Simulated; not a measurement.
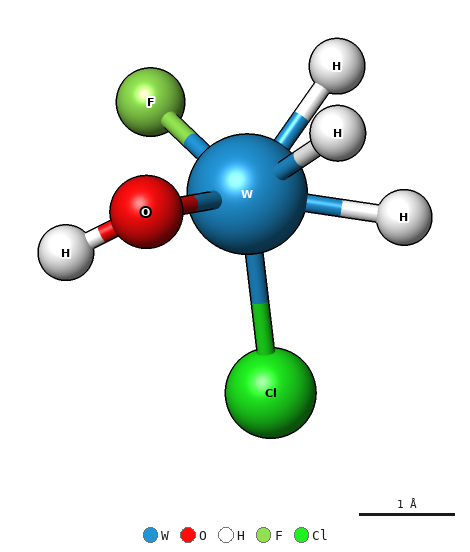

WH₄OClF, before the relaxation. A ball-and-stick model, seen at a tilt.

The run was meant to prepare an end point of a later path (reaction) calculation, from a guessed geometry; whether the relaxed structure still is that end point isn't judged here.

These are results of RKS PBE0/def2-SVP, not measurements.

The input:
```yaml
crystal:
  periodic: [false, false, false]
  atoms:
    - { symbol: W, position_ang: [-0.061889, -0.147803, 0.252224] }
    - { symbol: O, position_ang: [0.632592, -0.037456, 2.040387] }
    - { symbol: H, position_ang: [0.079737, -0.559533, 2.647356] }
    - { symbol: H, position_ang: [1.329543, 0.827414, 0.137203] }
    - { symbol: H, position_ang: [-0.039683, 1.162824, -0.778555] }
    - { symbol: F, position_ang: [-1.843453, 0.438958, 0.303257] }
    - { symbol: Cl, position_ang: [-0.155235, -2.368408, -0.299073] }
    - { symbol: H, position_ang: [0.957187, -0.267396, -1.065598] }
basis:
  gaussian: { orbitals: def2-SVP }
hamiltonian:
  xc: pbe0
relax:
  f_tol: 0.03
  max_steps: 50
```

Run as
```bash
dft run input.yaml --threads 2 --pin off --max-ram 3072MiB --backend cpu --events-out ev --progress --plain --runs-dir out
```

Question: Predict the outcome.

Answer: After 4 geometry steps the energy has fallen by 0.62 kcal/mol. Largest force component: 0.68 eV/Å at the start, 0.0094 eV/Å at the end. The atom that moves furthest after the best rigid fit is H4 (0.059 Å). Largest moves by element: H 0.059 Å, O 0.032 Å, F 0.017 Å, Cl 0.015 Å, W 0.005 Å. Some distances before and after: W1–H4 1.703 → 1.661 Å, W1–O2 1.921 → 1.897 Å. The run took 16 s on 2 threads of Arm Neoverse V2, with other jobs on the host, peak memory 0.21 GiB.

Step by step:

| step | E − E(0), kcal/mol | largest force component, eV/Å |
| --- | --- | --- |
| 0 | 0.00 | 0.6800 |
| 1 | -0.14 | 0.3695 |
| 2 | -0.61 | 0.0462 |
| 3 | -0.62 | 0.0303 |
| 4 | -0.62 | 0.0094 |

The structure at the end:

```xyz
8

W    -0.0663   -0.1501    0.2508
O     0.6347   -0.0298    2.0093
H     0.0929   -0.5472    2.6312
H     1.2963    0.7971    0.1753
H    -0.0328    1.1632   -0.7769
F    -1.8441    0.4549    0.3095
Cl   -0.1411   -2.3743   -0.2999
H     0.9591   -0.2652   -1.0621
```

The end point in the same view:

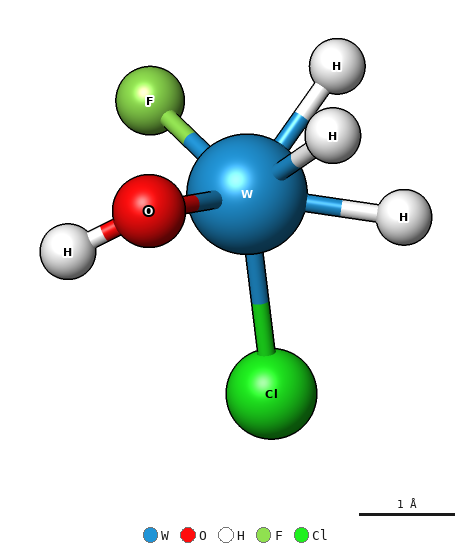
